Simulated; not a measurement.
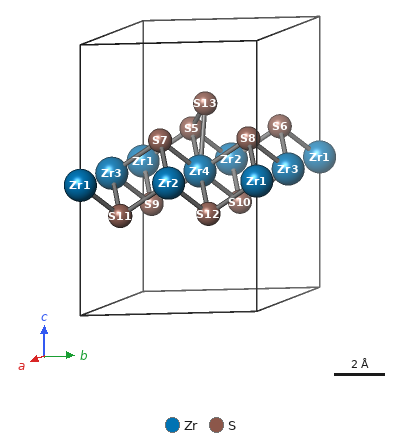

Fig. 1: The starting structure (ball-and-stick view of the cell of the calculation, with the vacuum cut short, seen slightly off an axis; atoms are numbered from 1 in the order of the input). An atom can appear more than once, as a periodic image.

# Geometry relaxation of Zr₄S₉ (part 1 of 3)

- system: Zr₄S₉ (slab, 13 atoms in the cell)
- method: DFT, PBE, dispersion d3bj, plane waves, PAW, PAW set soft_1, spin-polarised

The input holds or restrains some coordinates. Forces given for the steps count only the free coordinates. Figures and captions count atoms from 1; the log counts them from 0 in places.

## Log
```
Engine: dft, x86_64-unknown-linux-gnu
Pseudopotentials: kind: paw
Pseudopotential: Zr, paw, valence charge 12, recommended cutoff 420 eV (normal), [file]
Pseudopotential: S, paw, valence charge 6, recommended cutoff 420 eV (normal), [file]
Functional definition: PBE
  parameter kappa = 0.804
  parameter beta = 0.06672455060314922
  exchange = pbe_x(kappa = kappa, mu = beta*pi^2/3)
  correlation = pbe_c(beta = beta)
Crystal: 13 atoms, lattice volume = 849.616 Å³
Basis set: ecut = 420 eV, 16657 PW (Γ), exchange–correlation on 100×100×250 points (8 copies of the dense FFT grid, shifted against one another)
Bands: 65, of which v1, the nominal top of the filled ones, is band 51 counted from 1 (50 counted from 0)
Symmetry: 1 space group operations
k-points: 20 of 36 (time reversal used)
Non-local potential: Zr, projectors of the file, l = 0: 3, l = 1: 2, l = 2: 2, l = 3: 1
Non-local potential: S, projectors of the file, l = 0: 2, l = 1: 2, l = 2: 1
PAW form: soft (Blöchl's): semilocal exchange-correlation on the pseudo side does not see the compensation charge
PAW one-centre angular grid: Zr, 590 points (default); XC on 64 Gauss nodes
PAW one-centre angular grid: S, 110 points (default); XC on 64 Gauss nodes
Initial density: superposition of atomic densities (neutral atoms: chi_scale 0, normalization atom)
Starting moments: Σ|m| = 2 μB on 1 of 13 sites
Initial wavefunctions: pseudopotential atomic-orbital guess
Functional: x = pbe(κ = 0.804, μ = 0.2195149727645171), c = pbe(β = 0.06672455060314922)
SCF iter   1: F=—  HF=-24876.140354 eV  |F-HF|=—  |Δ(HF+E_count)|=         —  Δρ=1.55e-2 (↑1.55e-2 ↓1.38e-2)  dr2=1.20e1  dr2_m=2.30e-1  M=0.825 μB ∫|m|=1.177 μB  β_m=0.51  ethr=3.10e-3  p=-0.000 e·Å  D=-3.12e-8 V/Å  ΔV_dip=0.00 eV  dr2_dipole=4.86e-1  V_vac-E_F(+/−)=6.19/6.19 eV  ⟨swp⟩=8.8  Hψ=13472  notcnv=0  defer=30
Mixer restart at iter 1: flushing history
efield: sawtooth ramp at fractional position 0.8103 (placed from the atoms, in the widest stretch of the axis that holds none; the zero of the levels goes with the place), width 0.0400; the density the first Hamiltonian is built on has a dipole p = -0.000 e·Å; the dipole correction subtracts the counter field D = -3.12e-8 V/Å, which shifts the + side's vacuum level by +0.00 eV against the − side's; the planar-averaged density in the ramp window peaks in size at 7.0e-8 e/Å³
preconditioner: auto → LDOS  [metal: Δε(μ)=0.012 eV  Ē_g=8.263 eV  σ=0.025 eV  W_gap=0.26  n_scr=94 (ndim 8)  ℏωp=10.7 eV  f_vac=0.619  D(μ)=8.83/eV (n_scr^D=38)]
spin=Collinear: LDOS preconditioning applied to the charge; magnetization (m = ρ↑ − ρ↓) channel mixes plain (no charge-response kernel on spin).
SCF iter   2: F=—  HF=-24874.113017 eV  |F-HF|=—  |Δ(HF+E_count)|=    2.03e0  Δρ=9.93e-3 (↑9.93e-3 ↓8.81e-3)  dr2=4.20e0  dr2_m=1.10e-1  M=0.514 μB ∫|m|=0.918 μB  β_m=0.48  ethr=3.10e-3  p=-0.003 e·Å  D=-6.38e-4 V/Å  ΔV_dip=0.01 eV  dr2_dipole=2.01e-1  V_vac-E_F(+/−)=5.85/5.84 eV  ⟨swp⟩=2.8  Hψ=4327  notcnv=0  defer=308
density mixer auto → msr1: a metal under ldos (density of states about μ 0.50 of a free-electron gas's, 94 screened modes)
SCF iter   3: F=—  HF=-24873.682588 eV  |F-HF|=—  |Δ(HF+E_count)|=   4.30e-1  Δρ=3.90e-3 (↑3.90e-3 ↓3.76e-3)  dr2=3.74e-1  dr2_m=2.64e-2  M=0.099 μB ∫|m|=0.492 μB  β_m=0.68  ethr=3.10e-3  p=0.053 e·Å  D=1.13e-2 V/Å  ΔV_dip=-0.21 eV  dr2_dipole=3.11e-3  V_vac-E_F(+/−)=5.44/5.65 eV  ⟨swp⟩=3.0  Hψ=4405  notcnv=0  defer=308
SCF iter   4: F=—  HF=-24873.835137 eV  |F-HF|=—  |Δ(HF+E_count)|=   1.53e-1  Δρ=1.45e-3 (↑1.28e-3 ↓1.45e-3)  dr2=8.42e-2  dr2_m=4.50e-3  M=0.001 μB ∫|m|=0.207 μB  β_m=0.68  ethr=3.67e-4  p=0.071 e·Å  D=1.51e-2 V/Å  ΔV_dip=-0.28 eV  dr2_dipole=4.94e-14  V_vac-E_F(+/−)=5.36/5.64 eV  ⟨swp⟩=2.6  Hψ=4411  notcnv=0  defer=318
SCF iter   5: F=—  HF=-24873.839793 eV  |F-HF|=—  |Δ(HF+E_count)|=         —  Δρ=6.78e-4 (↑6.78e-4 ↓5.51e-4)  dr2=1.74e-2  dr2_m=1.20e-3  M=0.000 μB ∫|m|=0.088 μB  β_m=0.68  ethr=8.25e-5  p=0.077 e·Å  D=1.64e-2 V/Å  ΔV_dip=-0.30 eV  dr2_dipole=9.86e-4  V_vac-E_F(+/−)=5.41/5.71 eV  ⟨swp⟩=3.2  Hψ=4612  notcnv=0  defer=318
SCF iter   6: F=—  HF=-24873.841379 eV  |F-HF|=—  |Δ(HF+E_count)|=   1.59e-3  Δρ=3.18e-4 (↑2.66e-4 ↓3.18e-4)  dr2=9.72e-3  dr2_m=2.43e-4  M=0.000 μB ∫|m|=0.046 μB  β_m=0.57  ethr=1.71e-5  p=0.100 e·Å  D=2.14e-2 V/Å  ΔV_dip=-0.39 eV  dr2_dipole=2.27e-3  V_vac-E_F(+/−)=5.34/5.73 eV  ⟨swp⟩=3.0  Hψ=4320  notcnv=0  defer=318
SCF iter   7: F=—  HF=-24873.840213 eV  |F-HF|=—  |Δ(HF+E_count)|=   1.17e-3  Δρ=1.88e-4 (↑1.88e-4 ↓1.68e-4)  dr2=4.66e-4  dr2_m=1.86e-4  M=0.000 μB ∫|m|=0.040 μB  β_m=0.65  ethr=9.53e-6  p=0.085 e·Å  D=1.82e-2 V/Å  ΔV_dip=-0.33 eV  dr2_dipole=4.67e-5  V_vac-E_F(+/−)=5.37/5.71 eV  ⟨swp⟩=2.0  Hψ=3492  notcnv=0  defer=318
SCF iter   8: F=—  HF=-24873.840465 eV  |F-HF|=—  |Δ(HF+E_count)|=   2.52e-4  Δρ=7.18e-5 (↑7.18e-5 ↓6.86e-5)  dr2=1.16e-4  dr2_m=2.82e-5  M=0.000 μB ∫|m|=0.018 μB  β_m=0.61  ethr=4.57e-7  p=0.088 e·Å  D=1.88e-2 V/Å  ΔV_dip=-0.35 eV  dr2_dipole=2.28e-6  V_vac-E_F(+/−)=5.36/5.71 eV  ⟨swp⟩=3.1  Hψ=5368  notcnv=0  defer=318
SCF iter   9: F=—  HF=-24873.840483 eV  |F-HF|=—  |Δ(HF+E_count)|=         —  Δρ=3.32e-5 (↑2.54e-5 ↓3.32e-5)  dr2=1.47e-5  dr2_m=4.46e-6  M=-0.000 μB ∫|m|=0.008 μB  β_m=0.61  ethr=1.14e-7  p=0.088 e·Å  D=1.88e-2 V/Å  ΔV_dip=-0.35 eV  dr2_dipole=5.49e-10  V_vac-E_F(+/−)=5.36/5.71 eV  ⟨swp⟩=2.1  Hψ=4039  notcnv=0  defer=318
Mixer restart at iter 9: flushing history
iteration 9: the input's own smearing fills from here on; a Gaussian of 0.025 eV has filled iterations ahead of it
SCF iter  10: F=—  HF=-24873.840492 eV  |F-HF|=—  |Δ(HF+E_count)|=   8.84e-6  S|Δr|=    0.00e0  Δρ=1.98e-5 (↑1.98e-5 ↓1.59e-5)  dr2=7.31e-6  dr2_m=1.89e-6  M=-0.000 μB ∫|m|=0.006 μB  β_m=0.59  ethr=1.44e-8  p=0.089 e·Å  D=1.89e-2 V/Å  ΔV_dip=-0.35 eV  dr2_dipole=4.15e-7  V_vac-E_F(+/−)=5.36/5.71 eV  ⟨swp⟩=16.1  Hψ=15383  notcnv=0
SCF iter  11: F=—  HF=-24873.840493 eV  |F-HF|=—  |Δ(HF+E_count)|=   1.77e-6  S|Δr|=    0.00e0  Δρ=1.32e-5 (↑1.13e-5 ↓1.32e-5)  dr2=1.66e-6  dr2_m=1.02e-6  M=-0.000 μB ∫|m|=0.004 μB  β_m=0.68  ethr=7.17e-9  p=0.088 e·Å  D=1.88e-2 V/Å  ΔV_dip=-0.35 eV  dr2_dipole=2.64e-8  V_vac-E_F(+/−)=5.36/5.71 eV  ⟨swp⟩=6.0  Hψ=9650  notcnv=0
SCF iter  12: F=—  HF=-24873.840496 eV  |F-HF|=—  |Δ(HF+E_count)|=   2.25e-6  S|Δr|=    0.00e0  Δρ=7.96e-6 (↑6.60e-6 ↓7.96e-6)  dr2=1.12e-6  dr2_m=2.92e-7  M=-0.000 μB ∫|m|=0.002 μB  β_m=0.56  ethr=1.62e-9  p=0.088 e·Å  D=1.88e-2 V/Å  ΔV_dip=-0.35 eV  dr2_dipole=7.25e-8  V_vac-E_F(+/−)=5.36/5.71 eV  ⟨swp⟩=4.9  Hψ=7716  notcnv=0
SCF iter  13: F=—  HF=-24873.840496 eV  |F-HF|=—  |Δ(HF+E_count)|=   5.69e-7  S|Δr|=    0.00e0  Δρ=2.54e-6 (↑2.10e-6 ↓2.54e-6)  dr2=4.21e-8  dr2_m=3.62e-8  M=-0.000 μB ∫|m|=0.001 μB  β_m=0.62  ethr=1.10e-9  p=0.088 e·Å  D=1.88e-2 V/Å  ΔV_dip=-0.35 eV  dr2_dipole=1.85e-10  V_vac-E_F(+/−)=5.36/5.71 eV  ⟨swp⟩=4.3  Hψ=7575  notcnv=0
SCF iter  14: F=-24873.840496 eV  HF=-24873.840496 eV  |F-HF|=1.32e-8  |Δ(HF+E_count)|=   5.80e-8  S|Δr|=    0.00e0  Δρ=9.17e-7 (↑9.17e-7 ↓9.07e-7)  dr2=1.53e-8  dr2_m=5.23e-9  M=-0.000 μB ∫|m|=0.000 μB  ethr=4.13e-11  p=0.088 e·Å  D=1.88e-2 V/Å  ΔV_dip=-0.35 eV  dr2_dipole=9.77e-10  V_vac-E_F(+/−)=5.36/5.71 eV  ⟨swp⟩=3.0  Hψ=5585  notcnv=0
WARN: the starting moments were not kept: the SCF closed with an absolute magnetisation of 2.8e-4 μB, where they sum to 2 μB in size (1 site). That is at most 0.1 of that sum. Measured as dr2_m measures the in/out step, that magnetisation stands 4.3e-9 eV from none, at or under the dr2_threshold of 1.6e-5 eV: it is no larger than a step whose dr2_m would equal this threshold. The system may hold no moment; this SCF shows only that its start led to no more than that. To try another start: raise the starting moments (crystal.atoms[].spin, magnetization.per_species, magnetization.initial_magnetization, or on a non-collinear deck that types none of these the spinor_matrix: blocks that start its atoms; where the total moment is fixed, keep their sum and leave initial_magnetization as it is; typed ones take the place of any that the run laid by itself, positive ones on a crystal's lanthanoids without a Hubbard term where scf.initial_density.shell_occupations: [] is typed) or, if the notice of its spin-set hold's release reads "site moments contracting" or "site moments show no strong build", lengthen the hold (scf.mixing.spin_hold: { on: { confirm: 4 } }). Each may lead to a state that holds a moment. A second SCF, from the converged charge density, with the starting moments and any scf.initial_density.shell_occupations laid on it anew, would have followed, and was not run: the deck does not ask for one (magnetization.retry_lost_moments is false, the default). To let it run, set magnetization.retry_lost_moments: true and run the deck again, where that key's refused combinations let it; where memory then withholds it, that run's warning says so.
SCF 1 converged in 14 iterations: F = -24873.840496 eV  dr2 = 1.53e-8
  greatest PAW one-centre occupation: 0.997 electrons in one spin orbital (limit 2), on the Zr atom at site 1 (counted from 0), in its partial waves of l = 0
relax step   1: F+E_penalty+E_count = -24873.84049622 eV  Δ(F+E_penalty+E_count) = +0.000e0 eV  max|allowed force component| = 2.151e-1 eV/Å  Δτ_max = 0.0000 Å  (14 SCF iters, dr2 threshold 1.56e-5 eV, accepted)
Initial density: handed on by an earlier stage of this run
Starting moments: Σ|m| = 2 μB on 1 of 13 sites; this step starts from the density that it was given
Initial wavefunctions: those handed on with the density
iter 1 solved again at ethr=1.50e-6 eV; its pass at ethr=3.10e-3 eV (dr2=1.53e-3 eV) is discarded
SCF iter   1: F=—  HF=-24873.842792 eV  |F-HF|=—  |Δ(HF+E_count)|=         —  Δρ=3.29e-4 (↑2.84e-4 ↓3.29e-4)  dr2=1.72e-3  dr2_m=4.11e-4  M=-0.000 μB ∫|m|=0.014 μB  β_m=0.30  ethr=1.50e-6  p=0.088 e·Å  D=1.88e-2 V/Å  ΔV_dip=-0.35 eV  dr2_dipole=1.62e-4  V_vac-E_F(+/−)=5.37/5.72 eV  ⟨swp⟩=3.0  Hψ=8965  notcnv=0  defer=311
efield: sawtooth ramp at fractional position 0.8103 (handed on by an earlier solve), width 0.0400; the density the first Hamiltonian is built on has a dipole p = 0.088 e·Å; the dipole correction subtracts the counter field D = 1.88e-2 V/Å, which shifts the + side's vacuum level by -0.35 eV against the − side's; the planar-averaged density in the ramp window peaks in size at 5.8e-8 e/Å³
preconditioner: auto → Resta (q_TF=auto, 1.916 Å⁻¹)  ε∞=3.0  [insulator: Δε(μ)=0.110 eV  Ē_g=7.612 eV  σ=0.025 eV  W_gap=1.01  n_scr=94 (ndim 8)  ℏωp=10.7 eV  f_vac=0.632  D(μ)=-0.09/eV (n_scr^D=0)  ε∞_Penn≈3.0  vacuum switching on, ρ_ref=4.2e-3 e/Å³]
spin=Collinear: Resta preconditioning applied to the charge; magnetization (m = ρ↑ − ρ↓) channel mixes plain (no charge-response kernel on spin).
SCF iter   2: F=—  HF=-24873.842888 eV  |F-HF|=—  |Δ(HF+E_count)|=   9.63e-5  S|Δr|=    0.00e0  Δρ=2.25e-4 (↑2.03e-4 ↓2.25e-4)  dr2=4.83e-4  dr2_m=2.31e-4  M=-0.000 μB ∫|m|=0.011 μB  β_m=0.30  ethr=1.50e-6  p=0.084 e·Å  D=1.78e-2 V/Å  ΔV_dip=-0.33 eV  dr2_dipole=1.76e-5  V_vac-E_F(+/−)=5.38/5.71 eV  ⟨swp⟩=2.0  Hψ=3325  notcnv=0  defer=311  κ⁻¹=1.0e0(r=1)
SCF iter   3: F=—  HF=-24873.843016 eV  |F-HF|=—  |Δ(HF+E_count)|=   1.28e-4  S|Δr|=    0.00e0  Δρ=1.65e-4 (↑1.53e-4 ↓1.65e-4)  dr2=1.93e-4  dr2_m=1.35e-4  M=-0.000 μB ∫|m|=0.009 μB  β_m=0.30  ethr=4.74e-7  p=0.085 e·Å  D=1.81e-2 V/Å  ΔV_dip=-0.33 eV  dr2_dipole=8.00e-6  V_vac-E_F(+/−)=5.38/5.71 eV  ⟨swp⟩=2.0  Hψ=3285  notcnv=0  defer=311  κ⁻¹=9.7e-2(r=2)
SCF iter   4: F=—  HF=-24873.843201 eV  |F-HF|=—  |Δ(HF+E_count)|=   1.84e-4  S|Δr|=    0.00e0  Δρ=6.80e-5 (↑6.80e-5 ↓6.17e-5)  dr2=2.04e-5  dr2_m=2.63e-5  M=-0.000 μB ∫|m|=0.005 μB  β_m=0.30  ethr=1.89e-7  p=0.084 e·Å  D=1.79e-2 V/Å  ΔV_dip=-0.33 eV  dr2_dipole=1.49e-7  V_vac-E_F(+/−)=5.38/5.71 eV  ⟨swp⟩=2.5  Hψ=4200  notcnv=0  defer=311  κ⁻¹=1.3e-2(r=3)
SCF iter   5: F=—  HF=-24873.843248 eV  |F-HF|=—  |Δ(HF+E_count)|=   4.75e-5  S|Δr|=    0.00e0  Δρ=2.70e-5 (↑2.70e-5 ↓2.03e-5)  dr2=3.56e-6  dr2_m=3.66e-6  M=-0.000 μB ∫|m|=0.002 μB  β_m=0.30  ethr=2.00e-8  p=0.084 e·Å  D=1.79e-2 V/Å  ΔV_dip=-0.33 eV  dr2_dipole=6.39e-9  V_vac-E_F(+/−)=5.38/5.71 eV  ⟨swp⟩=3.0  Hψ=4849  notcnv=0  defer=311  κ⁻¹=1.4e-3(r=4)
iter 6 did not close the SCF: its close was put off for a magnetic moment that had not settled (scf_convergence_deferred on its scf_iter line)
SCF iter   6: F=-24873.843256 eV  HF=-24873.843255 eV  |F-HF|=4.96e-7  |Δ(HF+E_count)|=   6.94e-6  S|Δr|=    0.00e0  Δρ=9.23e-6 (↑9.23e-6 ↓8.43e-6)  dr2=4.17e-7  dr2_m=4.82e-7  M=-0.000 μB ∫|m|=0.001 μB  β_m=0.30  ethr=2.84e-9  p=0.084 e·Å  D=1.79e-2 V/Å  ΔV_dip=-0.33 eV  dr2_dipole=2.89e-8  V_vac-E_F(+/−)=5.38/5.71 eV  ⟨swp⟩=13.6  Hψ=13501  notcnv=0  κ⁻¹=7.7e-5(r=5)
iter 7 did not close the SCF: its close was put off for a magnetic moment that had not settled (scf_convergence_deferred on its scf_iter line)
SCF iter   7: F=-24873.843256 eV  HF=-24873.843256 eV  |F-HF|=3.39e-8  |Δ(HF+E_count)|=   7.88e-7  S|Δr|=    0.00e0  Δρ=4.10e-6 (↑3.40e-6 ↓4.10e-6)  dr2=1.07e-7  dr2_m=9.17e-8  M=-0.000 μB ∫|m|=0.001 μB  β_m=0.30  ethr=4.08e-10  p=0.084 e·Å  D=1.79e-2 V/Å  ΔV_dip=-0.33 eV  dr2_dipole=1.83e-8  V_vac-E_F(+/−)=5.38/5.71 eV  ⟨swp⟩=2.0  Hψ=8122  notcnv=0  κ⁻¹=1.6e-5(r=6)
iter 8 did not close the SCF: its close was put off for a magnetic moment that had not settled (scf_convergence_deferred on its scf_iter line)
SCF iter   8: F=-24873.843256 eV  HF=-24873.843256 eV  |F-HF|=1.36e-8  |Δ(HF+E_count)|=   1.36e-7  S|Δr|=    0.00e0  Δρ=1.78e-6 (↑1.78e-6 ↓1.55e-6)  dr2=1.55e-8  dr2_m=1.87e-8  M=-0.000 μB ∫|m|=0.000 μB  β_m=0.30  ethr=1.05e-10  p=0.084 e·Å  D=1.79e-2 V/Å  ΔV_dip=-0.33 eV  dr2_dipole=1.95e-9  V_vac-E_F(+/−)=5.38/5.71 eV  ⟨swp⟩=1.1  Hψ=7088  notcnv=0  κ⁻¹=3.6e-6(r=7)
SCF iter   9: F=-24873.843256 eV  HF=-24873.843256 eV  |F-HF|=2.55e-11  |Δ(HF+E_count)|=   3.34e-8  S|Δr|=    0.00e0  Δρ=8.19e-7 (↑5.20e-7 ↓8.19e-7)  dr2=4.78e-9  dr2_m=2.90e-9  M=-0.000 μB ∫|m|=0.000 μB  ethr=1.52e-11  p=0.084 e·Å  D=1.79e-2 V/Å  ΔV_dip=-0.33 eV  dr2_dipole=8.62e-10  V_vac-E_F(+/−)=5.38/5.71 eV  ⟨swp⟩=1.3  Hψ=8164  notcnv=0
the starting moments were not kept: the SCF closed with an absolute magnetisation of 1.6e-4 μB, where they sum to 2 μB in size (1 site). That is at most 0.1 of that sum. Measured as dr2_m measures the in/out step, that magnetisation stands 1.8e-9 eV from none, at or under the dr2_threshold of 2.9e-6 eV: it is no larger than a step whose dr2_m would equal this threshold.
SCF 2 converged in 9 iterations: F = -24873.843256 eV  dr2 = 4.78e-9
relax step   2: F+E_penalty+E_count = -24873.84325616 eV  Δ(F+E_penalty+E_count) = -2.760e-3 eV  max|allowed force component| = 5.996e-2 eV/Å  Δτ_max = 0.0202 Å  (9 SCF iters, dr2 threshold 2.89e-6 eV, accepted)
```

Cost: the run behind this (13 atoms in its input) took 2 min on 4 threads of Intel Xeon 6975P-C (Granite Rapids), with a peak memory of 2.6 GiB. Command: `dft run input.yaml --threads 4 --pin off --max-ram 12288MiB --backend cpu --events-out ev --progress --plain --runs-dir out`. The host was shared with other jobs. The program was a development build.
